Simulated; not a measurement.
# Nudged elastic band, with input and output: AlTiH3Cl4O

AlTiH3Cl4O, computed with RKS PBE/def2-SVP.

One setting was made poor on purpose. It belongs to a series of runs on one base structure; here: band between the two ends.

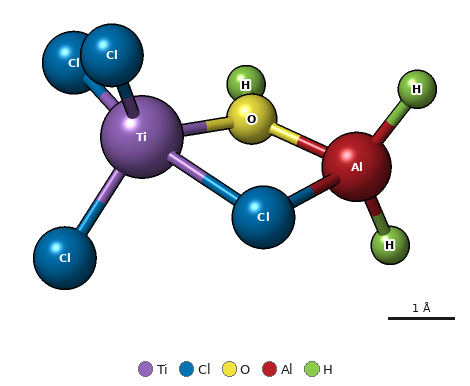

*The starting structure (ball-and-stick view, seen at a tilt). Sticks mark near contacts.*

The input
```yaml
crystal:
  periodic: [false, false, false]
  atoms:
    - { symbol: Ti, position_ang: [-0.264724, 0.269949, 0.26897] }
    - { symbol: Cl, position_ang: [0.235019, 0.876518, 2.342303] }
    - { symbol: Cl, position_ang: [1.504955, -0.904588, -0.227351] }
    - { symbol: Cl, position_ang: [-0.25527, 2.202151, -0.735464] }
    - { symbol: Cl, position_ang: [-1.4893, -0.79804, -1.731115] }
    - { symbol: O, position_ang: [-1.939556, -0.478033, 0.99956] }
    - { symbol: Al, position_ang: [-3.129239, -1.303366, -0.220618] }
    - { symbol: H, position_ang: [-3.184381, -2.871393, 0.065378] }
    - { symbol: H, position_ang: [-4.407564, -0.372906, -0.431501] }
    - { symbol: H, position_ang: [-2.076342, -0.358492, 1.959335] }
basis:
  gaussian: { orbitals: def2-SVP }
hamiltonian:
  xc: pbe
neb:
  order_check: false
  images: 3
  f_tol: 0.05
  max_iterations: 60
  climbing: true
  final_atoms:
    - { symbol: Ti, position_ang: [-0.55940097, 0.05339573, -0.14552352] }
    - { symbol: Cl, position_ang: [0.04370602, 0.8716866, 2.65928941] }
    - { symbol: Cl, position_ang: [1.28701721, -1.13246916, 0.02856894] }
    - { symbol: Cl, position_ang: [-0.47671384, 2.21198102, -0.56896127] }
    - { symbol: Cl, position_ang: [-1.55943268, -0.82199145, -2.0971989] }
    - { symbol: O, position_ang: [-1.91723057, -0.49836971, 0.76792575] }
    - { symbol: Al, position_ang: [-3.15504643, -1.34438864, -0.33073335] }
    - { symbol: H, position_ang: [-3.12235673, -2.92622706, -0.16152899] }
    - { symbol: H, position_ang: [-4.43058782, -0.43386489, -0.6061325] }
    - { symbol: H, position_ang: [-1.11635619, 0.28204756, 2.74379142] }
  initial_path:
    images:
      - { positions_ang: [[-0.264724, 0.269949, 0.26897], [0.235019, 0.876518, 2.342303], [1.504955, -0.904588, -0.227351], [-0.25527, 2.202151, -0.735464], [-1.4893, -0.79804, -1.731115], [-1.939556, -0.478033, 0.99956], [-3.129239, -1.303366, -0.220618], [-3.184381, -2.871393, 0.065378], [-4.407564, -0.372906, -0.431501], [-2.076342, -0.358492, 1.959335]] }
      - { positions_ang: [[-0.12095535, 0.10430643, 0.16908001], [0.05758461, 0.45287878, 2.56311928], [1.89971756, -0.53576898, -0.41299299], [-0.61654146, 2.04288426, -0.78723884], [-1.30552611, -1.38881922, -1.2243996], [-2.02789819, -0.22063823, 0.82721115], [-3.27744859, -1.10348463, -0.16023916], [-3.18600713, -2.63256907, -0.21517057], [-4.60935464, -0.30534644, -0.39850722], [-1.8199727, -0.15164289, 1.92863495]] }
      - { positions_ang: [[0.02281331, -0.06133614, 0.06919003], [-0.11984978, 0.02923955, 2.78393556], [2.29448013, -0.16694995, -0.59863498], [-0.97781292, 1.88361751, -0.83901368], [-1.12175221, -1.97959844, -0.71768421], [-2.11624039, 0.03675653, 0.6548623], [-3.42565818, -0.90360327, -0.09986032], [-3.18763326, -2.39374514, -0.49571915], [-4.81114529, -0.23778687, -0.36551345], [-1.5636034, 0.05520623, 1.89793491]] }
      - { positions_ang: [[-0.26829383, -0.0039702, -0.03816675], [-0.03807188, 0.45046307, 2.72161248], [1.79074867, -0.64970955, -0.28503302], [-0.72726338, 2.04779927, -0.70398747], [-1.34059245, -1.40079495, -1.40744156], [-2.01673548, -0.23080659, 0.71139402], [-3.29035231, -1.12399596, -0.21529683], [-3.15499499, -2.6599861, -0.32862407], [-4.62086656, -0.33582588, -0.48582298], [-1.33997979, 0.16862689, 2.32086316]] }
      - { positions_ang: [[-0.55940097, 0.05339573, -0.14552352], [0.04370602, 0.8716866, 2.65928941], [1.28701721, -1.13246916, 0.02856894], [-0.47671384, 2.21198102, -0.56896127], [-1.55943268, -0.82199145, -2.0971989], [-1.91723057, -0.49836971, 0.76792575], [-3.15504643, -1.34438864, -0.33073335], [-3.12235673, -2.92622706, -0.16152899], [-4.43058782, -0.43386489, -0.6061325], [-1.11635619, 0.28204756, 2.74379142]] }
```

Run on 4 threads of Arm Neoverse V2, 24 GiB of memory available, shared host.

Launched with:
```bash
dft run input.yaml --threads 4 --pin off --max-ram 5120MiB --backend cpu --events-out ev --progress --plain --runs-dir out
```

Output
```
Engine: dft, aarch64-unknown-linux-gnu
Functional definition: PBE
  parameter kappa = 0.804
  parameter beta = 0.06672455060314922
  exchange = pbe_x(kappa = kappa, mu = beta*pi^2/3)
  correlation = pbe_c(beta = beta)
1670 factors; their error is unknown
mean field evaluation 1: about -81847.9711 eV, gradient 5.6e1 eV
mean field evaluation 2: about -81724.0838 eV, gradient 2.3e2 eV
mean field evaluation 4: about -81799.7611 eV, gradient 1.8e2 eV
mean field evaluation 8: about -81853.8468 eV, gradient 8.5e-2 eV
mean field -81853.76729098 eV, -3008.0704654672 hartree, gradient 2.1e-5 eV, S^2 0.000000; 0 other end points of the search recorded, 0 dependent functions left out
the calculation of the forces begins
reference -81853.76739015 eV, -3008.0704691119 hartree; 57, 57 occupied and 93, 93 virtual orbitals, 1670 factors
1670 factors; their error is unknown
mean field evaluation 16: about -81841.9540 eV, gradient 6.5e1 eV
mean field -81852.99913430 eV, -3008.0422362301 hartree, gradient 9.9e-6 eV, S^2 0.000000; 0 other end points of the search recorded, 0 dependent functions left out
[... from here on the field's lines of each further geometry are left out, up to the last ...]
NEB iter   1: max|band force component| = 4.606e0 eV/Å  barrier→ = 4.4128 eV  barrier← = 3.6447 eV  Δτ_max = 0.2000 Å  (355 SCF iters)
NEB iter   2: max|band force component| = 2.163e0 eV/Å  barrier→ = 2.6517 eV  barrier← = 1.8835 eV  Δτ_max = 0.2000 Å  (117 SCF iters)
NEB iter   3: max|band force component| = 1.933e0 eV/Å  barrier→ = 1.8188 eV  barrier← = 1.0506 eV  Δτ_max = 0.1934 Å  (118 SCF iters)
NEB iter   4: max|band force component| = 1.010e0 eV/Å  barrier→ = 1.4110 eV  barrier← = 0.6429 eV  Δτ_max = 0.1925 Å  (113 SCF iters)
NEB iter   5: max|band force component| = 7.270e-1 eV/Å  barrier→ = 1.2385 eV  barrier← = 0.4703 eV  Δτ_max = 0.1840 Å  (106 SCF iters)
NEB iter   6: max|band force component| = 7.086e-1 eV/Å  barrier→ = 0.9901 eV  barrier← = 0.2219 eV  Δτ_max = 0.1944 Å  (113 SCF iters)
NEB iter   7: max|band force component| = 1.908e0 eV/Å  barrier→ = 0.9405 eV  barrier← = 0.1723 eV  Δτ_max = 0.0999 Å  (112 SCF iters)
NEB iter   8: max|band force component| = 6.415e-1 eV/Å  barrier→ = 0.9152 eV  barrier← = 0.1470 eV  Δτ_max = 0.2000 Å  (108 SCF iters)
NEB iter   9: max|band force component| = 7.870e-1 eV/Å  barrier→ = 0.8776 eV  barrier← = 0.1094 eV  Δτ_max = 0.1912 Å  (114 SCF iters)
NEB iter  10: max|band force component| = 6.399e-1 eV/Å  barrier→ = 0.8543 eV  barrier← = 0.0861 eV  Δτ_max = 0.2000 Å  (106 SCF iters)
NEB iter  11: max|band force component| = 3.543e-1 eV/Å  barrier→ = 0.8519 eV  barrier← = 0.0838 eV  CI = image 3  Δτ_max = 0.2000 Å  (106 SCF iters)
NEB iter  12: max|band force component| = 2.165e-1 eV/Å  barrier→ = 0.8620 eV  barrier← = 0.0938 eV  CI = image 3  Δτ_max = 0.2000 Å  (107 SCF iters)
NEB iter  13: max|band force component| = 1.940e-1 eV/Å  barrier→ = 0.9290 eV  barrier← = 0.1608 eV  CI = image 3  Δτ_max = 0.1721 Å  (111 SCF iters)
NEB iter  14: max|band force component| = 8.610e-1 eV/Å  barrier→ = 0.9764 eV  barrier← = 0.2083 eV  CI = image 3  Δτ_max = 0.0896 Å  (102 SCF iters)
NEB iter  15: max|band force component| = 3.112e-1 eV/Å  barrier→ = 0.9751 eV  barrier← = 0.2070 eV  CI = image 3  Δτ_max = 0.1818 Å  (102 SCF iters)
NEB iter  16: max|band force component| = 6.292e-1 eV/Å  barrier→ = 0.9981 eV  barrier← = 0.2300 eV  CI = image 3  Δτ_max = 0.0602 Å  (107 SCF iters)
NEB iter  17: max|band force component| = 2.483e-1 eV/Å  barrier→ = 0.9677 eV  barrier← = 0.1996 eV  CI = image 3  Δτ_max = 0.0880 Å  (104 SCF iters)
NEB iter  18: max|band force component| = 1.613e-1 eV/Å  barrier→ = 0.9545 eV  barrier← = 0.1863 eV  CI = image 3  Δτ_max = 0.0877 Å  (104 SCF iters)
NEB iter  19: max|band force component| = 2.007e-1 eV/Å  barrier→ = 0.9401 eV  barrier← = 0.1720 eV  CI = image 3  Δτ_max = 0.0442 Å  (103 SCF iters)
NEB iter  20: max|band force component| = 1.952e-1 eV/Å  barrier→ = 0.9346 eV  barrier← = 0.1664 eV  CI = image 3  Δτ_max = 0.0442 Å  (101 SCF iters)
NEB iter  21: max|band force component| = 1.913e-1 eV/Å  barrier→ = 0.9293 eV  barrier← = 0.1612 eV  CI = image 3  Δτ_max = 0.0441 Å  (102 SCF iters)
NEB iter  22: max|band force component| = 1.165e-1 eV/Å  barrier→ = 0.9249 eV  barrier← = 0.1568 eV  CI = image 3  Δτ_max = 0.0440 Å  (100 SCF iters)
NEB iter  23: max|band force component| = 9.754e-2 eV/Å  barrier→ = 0.9215 eV  barrier← = 0.1533 eV  CI = image 3  Δτ_max = 0.0443 Å  (102 SCF iters)
NEB iter  24: max|band force component| = 1.617e-1 eV/Å  barrier→ = 0.9190 eV  barrier← = 0.1508 eV  CI = image 3  Δτ_max = 0.0220 Å  (101 SCF iters)
NEB iter  25: max|band force component| = 1.210e-1 eV/Å  barrier→ = 0.9180 eV  barrier← = 0.1498 eV  CI = image 3  Δτ_max = 0.0221 Å  (102 SCF iters)
NEB iter  26: max|band force component| = 3.966e-2 eV/Å  barrier→ = 0.9172 eV  barrier← = 0.1490 eV  CI = image 3  Δτ_max = 0.0443 Å  (103 SCF iters)
NEB iter  27: max|band force component| = 1.684e-1 eV/Å  barrier→ = 0.9163 eV  barrier← = 0.1482 eV  CI = image 3  Δτ_max = 0.0866 Å  (33 SCF iters)
NEB iter  28: max|band force component| = 8.904e-2 eV/Å  barrier→ = 0.9167 eV  barrier← = 0.1486 eV  CI = image 3  Δτ_max = 0.0409 Å  (100 SCF iters)
NEB iter  29: max|band force component| = 7.408e-2 eV/Å  barrier→ = 0.9164 eV  barrier← = 0.1482 eV  CI = image 3  Δτ_max = 0.0257 Å  (103 SCF iters)
the calculation of the forces begins
reference -81853.24956326 eV, -3008.0514393245 hartree; 57, 57 occupied and 93, 93 virtual orbitals, 1670 factors
1670 factors; their error is unknown
mean field -81852.85113411 eV, -3008.0367973234 hartree, gradient 7.6e-6 eV, S^2 0.000000; 1 other end points of the search recorded, 0 dependent functions left out
the calculation of the forces begins
reference -81852.85123065 eV, -3008.0368008712 hartree; 57, 57 occupied and 93, 93 virtual orbitals, 1670 factors
NEB iter  30: max|band force component| = 3.233e-2 eV/Å  barrier→ = 0.9162 eV  barrier← = 0.1480 eV  CI = image 3  Δτ_max = 0.0000 Å  (192 SCF iters)
```

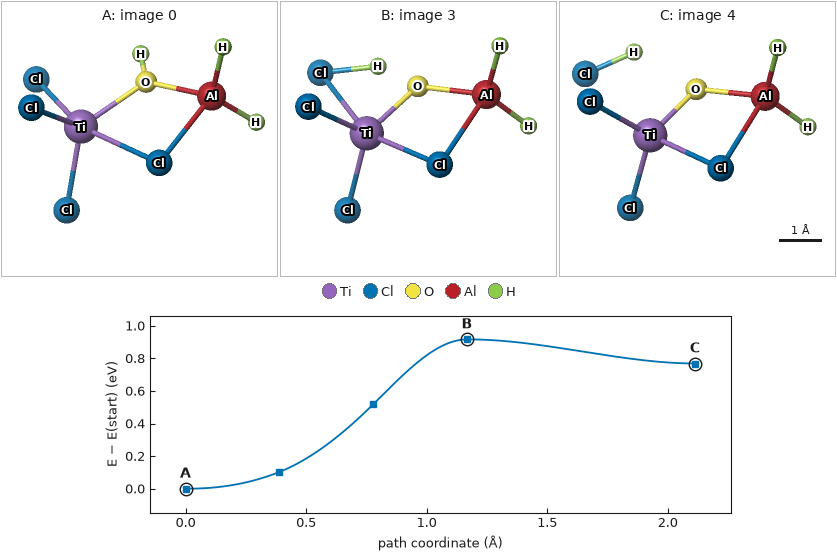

*Images of the last band (counted from 0; ball-and-stick, seen at a tilt) above the energy along the path; the line is a cubic interpolation that uses the forces.*

The highest image is number 3, 0.916 eV above the start and 0.148 eV above the end (the climbing image); the end lies 0.768 eV above the start. The path is 2.11 Å long. The band converged in 30 iterations.

```
Total energy: -81852.85123065 eV, -3008.0368008712 hartree
Atom 0 at    -0.455027     0.136355     0.000136 Å, force     0.001247    -0.002644     0.000708 eV/Å
Atom 1 at    -0.178757     0.782427     2.536091 Å, force     0.000750     0.002026     0.000225 eV/Å
Atom 2 at     1.390862    -1.031355    -0.024453 Å, force     0.000294     0.001138    -0.000624 eV/Å
Atom 3 at    -0.299623     2.210986    -0.666170 Å, force    -0.001313     0.000071     0.000280 eV/Å
Atom 4 at    -1.538121    -0.807517    -1.906889 Å, force    -0.000111    -0.000672     0.000421 eV/Å
Atom 5 at    -1.912243    -0.448287     0.911994 Å, force     0.002817     0.002394     0.003381 eV/Å
Atom 6 at    -3.140279    -1.322052    -0.171754 Å, force    -0.001355    -0.000401    -0.001783 eV/Å
Atom 7 at    -3.097607    -2.900100     0.027678 Å, force    -0.000808     0.000247    -0.000181 eV/Å
Atom 8 at    -4.424124    -0.428582    -0.463686 Å, force     0.000556     0.000697    -0.000077 eV/Å
Atom 9 at    -1.351483     0.069924     2.046550 Å, force    -0.002078    -0.002857    -0.002348 eV/Å
Dipole moment:    -0.024930    -0.004612     0.038197 e Å
this run last wrote the band of iteration 30 to [file]; this run last wrote the band within `neb.f_tol` of iteration 26 to [file]
```

The last band as extended XYZ (Å, eV, eV/Å)
```
10
Properties=species:S:1:pos:R:3:forces:R:3 image=0 energy=-81853.76729
Ti   -0.2647    0.2699    0.2690    0.0092  -0.0052  -0.0076
Cl    0.2350    0.8765    2.3423   -0.0021   0.0034   0.0043
Cl    1.5050   -0.9046   -0.2274   -0.0050   0.0023   0.0025
Cl   -0.2553    2.2022   -0.7355    0.0032  -0.0021  -0.0041
Cl   -1.4893   -0.7980   -1.7311   -0.0019   0.0069  -0.0045
O    -1.9396   -0.4780    0.9996   -0.0163  -0.0019   0.0268
Al   -3.1292   -1.3034   -0.2206   -0.0011  -0.0013  -0.0009
H    -3.1844   -2.8714    0.0654   -0.0010   0.0047  -0.0042
H    -4.4076   -0.3729   -0.4315    0.0045  -0.0076   0.0010
H    -2.0763   -0.3585    1.9593    0.0105   0.0007  -0.0133
10
Properties=species:S:1:pos:R:3:forces:R:3 image=1 energy=-81853.66480
Ti   -0.2853    0.2457    0.2026    0.1169   0.1045   0.1418
Cl    0.0657    0.8561    2.3563    0.2230   0.0867  -0.1288
Cl    1.4405   -1.0440   -0.1009    0.0660   0.0278  -0.0819
Cl   -0.2007    2.2021   -0.7491    0.0702  -0.0072  -0.0750
Cl   -1.5256   -0.7760   -1.7612    0.0095   0.0327   0.1262
O    -1.9398   -0.4434    0.9754   -0.0481  -0.0223  -0.0051
Al   -3.1453   -1.3023   -0.1876    0.0191  -0.0048  -0.0561
H    -3.1393   -2.8753    0.0629   -0.0177   0.0113   0.0256
H    -4.4316   -0.3957   -0.4331   -0.0042  -0.0093   0.0296
H    -1.8450   -0.2054    1.9241   -0.4349  -0.2194   0.0236
10
Properties=species:S:1:pos:R:3:forces:R:3 image=2 energy=-81853.24947
Ti   -0.3530    0.1835    0.1053    0.3807   0.2888   0.4203
Cl   -0.1055    0.8948    2.4076    0.3997   0.1061  -0.3874
Cl    1.4105   -1.0814    0.0347    0.0984   0.0114  -0.1095
Cl   -0.2222    2.1570   -0.7896    0.0886   0.0351  -0.1175
Cl   -1.5050   -0.8848   -1.8053   -0.0068   0.0799   0.3282
O    -1.9441   -0.4024    0.9784   -0.0879   0.0368   0.3073
Al   -3.1428   -1.3117   -0.1511    0.0275   0.0172   0.0243
H    -3.1318   -2.8788    0.1238   -0.0014   0.0170   0.0427
H    -4.4098   -0.4172   -0.5051    0.0032   0.0098   0.0451
H    -1.6026    0.0027    1.8909   -0.9019  -0.6021  -0.5535
10
Properties=species:S:1:pos:R:3:forces:R:3 image=3 energy=-81852.85113
Ti   -0.4550    0.1364    0.0001    0.0012  -0.0026   0.0007
Cl   -0.1788    0.7824    2.5361    0.0008   0.0020   0.0002
Cl    1.3909   -1.0314   -0.0245    0.0003   0.0011  -0.0006
Cl   -0.2996    2.2110   -0.6662   -0.0013   0.0001   0.0003
Cl   -1.5381   -0.8075   -1.9069   -0.0001  -0.0007   0.0004
O    -1.9122   -0.4483    0.9120    0.0028   0.0024   0.0034
Al   -3.1403   -1.3221   -0.1718   -0.0014  -0.0004  -0.0018
H    -3.0976   -2.9001    0.0277   -0.0008   0.0002  -0.0002
H    -4.4241   -0.4286   -0.4637    0.0006   0.0007  -0.0001
H    -1.3515    0.0699    2.0465   -0.0021  -0.0029  -0.0023
10
Properties=species:S:1:pos:R:3:forces:R:3 image=4 energy=-81852.99913
Ti   -0.5594    0.0534   -0.1455   -0.0135  -0.0057   0.0078
Cl    0.0437    0.8717    2.6593    0.0001   0.0010  -0.0002
Cl    1.2870   -1.1325    0.0286    0.0022  -0.0013  -0.0003
Cl   -0.4767    2.2120   -0.5690    0.0010   0.0026  -0.0006
Cl   -1.5594   -0.8220   -2.0972   -0.0024  -0.0010   0.0018
O    -1.9172   -0.4984    0.7679    0.0111   0.0042  -0.0110
Al   -3.1550   -1.3444   -0.3307   -0.0017  -0.0010  -0.0001
H    -3.1224   -2.9262   -0.1615    0.0003   0.0029  -0.0013
H    -4.4306   -0.4339   -0.6061    0.0023  -0.0018  -0.0006
H    -1.1164    0.2820    2.7438    0.0005   0.0003   0.0045
```

Key numbers

- outcome: converged
- highest image above the start: 0.916 eV
- highest image above the end: 0.148 eV
- wall time: 3.8 min (CPU time 14 min)
- peak memory: 0.3 GiB

Remarks

A deliberately poor setting: few images. Whether the highest image is a saddle point, and of what order, was not checked.
